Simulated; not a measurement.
# Calculations on TaN2H6SCl2F

**1. Relaxation**

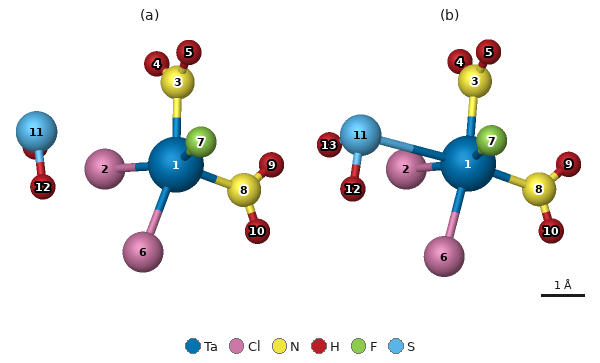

The structure of TaN2H6SCl2F before (left) and after (right) a relaxation, at one scale.

A ball-and-stick model, seen at a tilt.

The run was meant to prepare an end point of a later path (reaction) calculation, from a guessed geometry; whether the relaxed structure still is that end point isn't judged here.

The calculation used RKS PBE/def2-SVP. Set-up: no spin polarisation; force threshold 0.03 eV/Å; at most 50 steps.

Q: Describe what moved and what it gained.

A: Over 7 accepted moves (8 points after the start) the energy falls by 0.187 eV. Largest force component: 0.7 eV/Å at the start, 0.025 eV/Å at the end. The line search rejected the trial step at point 4 of the run, counted from 0. The atom that moves furthest after the best rigid fit is S11 (0.59 Å). Largest moves by element: S 0.59 Å, H 0.25 Å, F 0.23 Å, Ta 0.19 Å, N 0.16 Å, Cl 0.15 Å. Near-neighbour distances that change, for instance: Ta1–S11 3.694 → 2.964 Å, Ta1–Cl2 2.451 → 2.395 Å, S11–H13 1.386 → 1.362 Å, Ta1–Cl6 2.384 → 2.407 Å. New bonds form, among them: Ta1–S11 (3.69 → 2.96 Å). Among the angles between lasting bonds that change: N3–Ta1–Cl6 158.8° → 168.3°, Cl6–Ta1–N8 100.1° → 92.9°, Cl2–Ta1–F7 152.3° → 156.1°. Cost: 55 s on 4 threads of Intel(R) Xeon(R) Processor @ 2.50GHz (Skylake/Cascade Lake), with other jobs on the host, peak memory 0.28 GiB.

Limits of the set-up: the start holds two separate molecules, 2.6 Å apart at their closest, whose relative position is a soft coordinate and is computed without a dispersion correction.

**2. Relaxation**

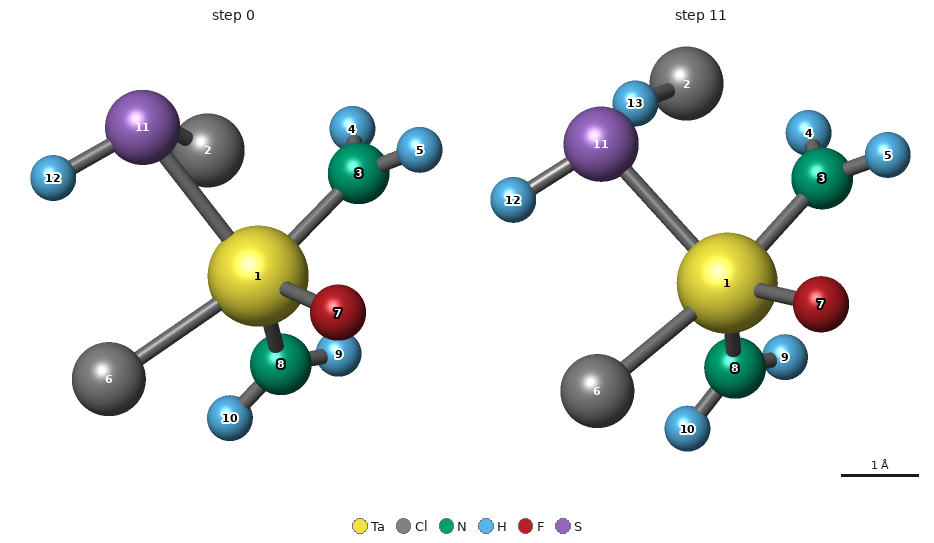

The structure of TaN2H6SCl2F before (left) and after (right) a relaxation, at one scale.

A ball-and-stick model, seen at a tilt.

The run was meant to prepare an end point of a later path (reaction) calculation, from a guessed geometry; whether the relaxed structure still is that end point isn't judged here.

The calculation used an electronic-structure code, RKS PBE/def2-SVP.

Input file:
```yaml
crystal:
  periodic: [false, false, false]
  atoms:
    - { symbol: Ta, position_ang: [-0.5786, 0.383793, -0.270856] }
    - { symbol: Cl, position_ang: [2.636368, -1.202196, 0.582143] }
    - { symbol: "N", position_ang: [0.062467, 0.57177, 1.597215] }
    - { symbol: H, position_ang: [0.964715, 0.237947, 1.966236] }
    - { symbol: H, position_ang: [-0.419592, 1.153621, 2.298394] }
    - { symbol: Cl, position_ang: [-0.774665, 0.033737, -2.642613] }
    - { symbol: F, position_ang: [-2.222875, 1.226747, 0.104227] }
    - { symbol: "N", position_ang: [-0.653611, -1.588892, -0.144962] }
    - { symbol: H, position_ang: [-0.548015, -2.112824, 0.730518] }
    - { symbol: H, position_ang: [-0.641147, -2.218933, -0.955773] }
    - { symbol: S, position_ang: [1.284526, 1.939604, -0.850075] }
    - { symbol: H, position_ang: [1.263091, 1.820738, -2.210371] }
    - { symbol: H, position_ang: [2.749236, -0.077313, -0.141583] }
basis:
  gaussian: { orbitals: def2-SVP }
hamiltonian:
  xc: pbe
relax:
  f_tol: 0.03
  max_steps: 50
```

Run as
```bash
dft run input.yaml --threads 4 --pin off --max-ram 5120MiB --backend cpu --events-out ev --progress --plain --runs-dir out
```

Question: Summarise the run.

Answer: Over 11 geometry steps the energy falls by 25.4 kJ/mol. Largest force component: 0.5 eV/Å at the start, 0.028 eV/Å at the end. The atom that moves furthest after the best rigid fit is Cl2 (0.89 Å). Largest moves by element: Cl 0.89 Å, H 0.66 Å, S 0.48 Å, F 0.24 Å, N 0.18 Å, Ta 0.14 Å. Near-neighbour distances that change, for instance: Ta1–S11 2.495 → 2.465 Å, Ta1–Cl6 2.405 → 2.386 Å, Ta1–N8 1.978 → 1.967 Å, Ta1–F7 1.885 → 1.895 Å. Among the angles between lasting bonds that change: N8–Ta1–S11 131.7° → 113.7°, F7–Ta1–S11 114.7° → 126.1°, N3–Ta1–Cl6 165.6° → 172.5°. Cost: 79 s on 4 threads of Intel(R) Xeon(R) Processor @ 2.50GHz (Skylake/Cascade Lake) (shared host), peak memory 0.27 GiB.

Limits of the set-up: the start holds two separate molecules, 2.6 Å apart at their closest, whose relative position is a soft coordinate and is computed without a dispersion correction.

**3. Path**

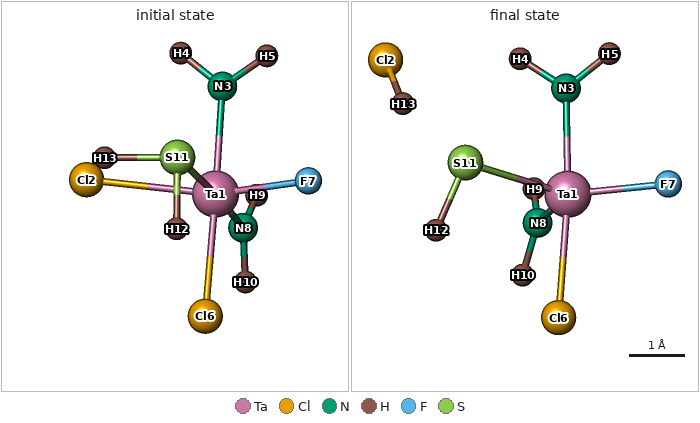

The two relaxed end points of a path for TaN2H6SCl2F. The picture is a ball-and-stick view, seen from a free direction.

Level of theory: RKS PBE/def2-SVP.

Run with 5 movable images; climbing image; force threshold 0.03 eV/Å; iteration limit 60.

Start:
```xyz
13

Ta   -0.0134   -0.2255   -0.1604
Cl    2.2215   -1.0632    0.0417
N     0.1587    0.3273    1.7548
H     0.9227    0.0721    2.3918
H    -0.4466    1.0355    2.1895
Cl   -0.0437   -0.4413   -2.5574
F    -1.3846    1.1068   -0.2038
N    -1.0455   -1.8735    0.1023
H    -1.3638   -2.2476    1.0013
H    -1.3311   -2.4761   -0.6782
S     1.4575    2.2582   -0.8330
H     1.3228    2.0629   -2.1766
H     2.6674    1.6322   -0.8096
```

End:
```xyz
13

Ta   -0.7272    0.3701   -0.3105
Cl    3.2107   -0.5864    1.0821
N     0.0390    0.5807    1.5128
H     0.9990    0.3179    1.7966
H    -0.4230    1.0906    2.2776
Cl   -1.4049    0.2898   -2.5967
F    -2.2960    1.2263    0.3182
N    -0.5932   -1.5918   -0.2605
H    -0.3565   -2.1503    0.5646
H    -0.7458   -2.1804   -1.0870
S     1.3548    1.4872   -1.0121
H     1.3683    1.1403   -2.3312
H     2.6965    0.1738    0.1085
```

Predict the minimum-energy path and its barrier.

The highest point, image 3, lies 19.8 kcal/mol above the start and 5.1 kcal/mol above the end; the end is at +14.7 kcal/mol relative to the start. Breaking: S11–H13 (1.36 → 1.97 at the top → 2.19 Å), Ta1–Cl2 (2.40 → 3.30 at the top → 4.29 Å). Forming: Cl2–H13 (2.86 → 1.39 at the top → 1.34 Å). The band converged in 20 iterations, with a climbing image at the top. At the top, the vibrational analysis gives one imaginary mode (75i cm⁻¹), as a transition state must have.

Energies of the converged images:

| image | path (Å) | E (kcal/mol) |
| --- | --- | --- |
| 0 | 0.00 | 0.0 |
| 1 | 0.76 | 1.9 |
| 2 | 1.53 | 11.7 |
| 3 | 2.29 | 19.8 |
| 4 | 3.11 | 17.8 |
| 5 | 3.93 | 15.6 |
| 6 | 4.75 | 14.7 |

The geometry at the top of the path:

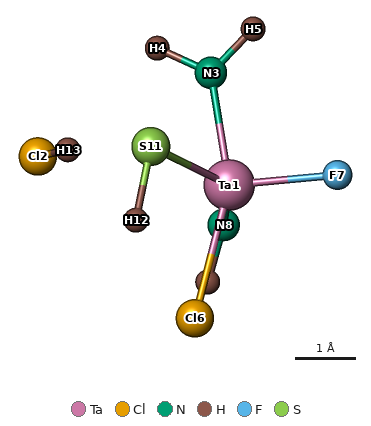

Cost: 9.5 min on 4 threads of Intel(R) Xeon(R) Processor @ 2.50GHz (Skylake/Cascade Lake), on a shared host, peak memory 0.28 GiB.
